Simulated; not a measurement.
# LaAs: crystal structure

LaAs in the cubic space group Pm3̄m, with a = 3.685 Å. Cell and atoms were relaxed with PBEsol.

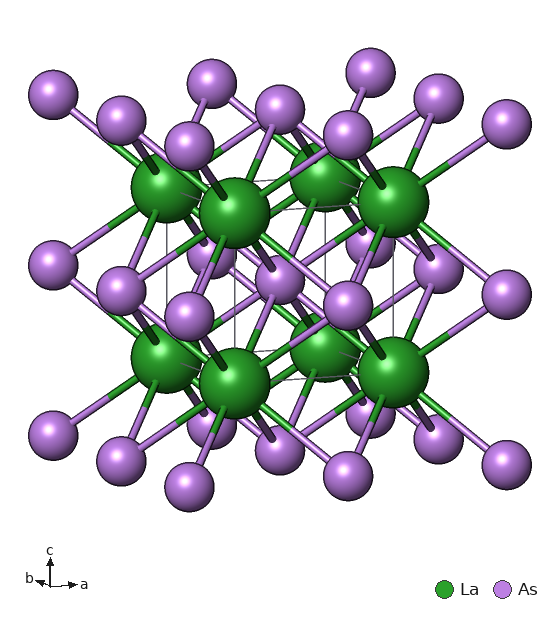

Atoms beyond the cell are drawn where they complete the neighbours of those inside.

Around each La lie eight As, at the corners of a regular cube, 3.19 Å away. The LaAs₈ cubes share faces, edges and corners with one another. Each As is bound to eight La. The bonds link all atoms into one three-dimensional net.

The conventional cell holds 1 formula unit in 50.1 Å³, which makes a density of 7.09 g/cm³. The structure was constructed for the calculation and doesn't come from an experiment.

Measured cost: 4 s on 4 threads of Arm Neoverse V2, shared host (cell relaxation, PBEsol, LaAs, 2 atoms, k-mesh 10×10×10, cutoff 420 eV).
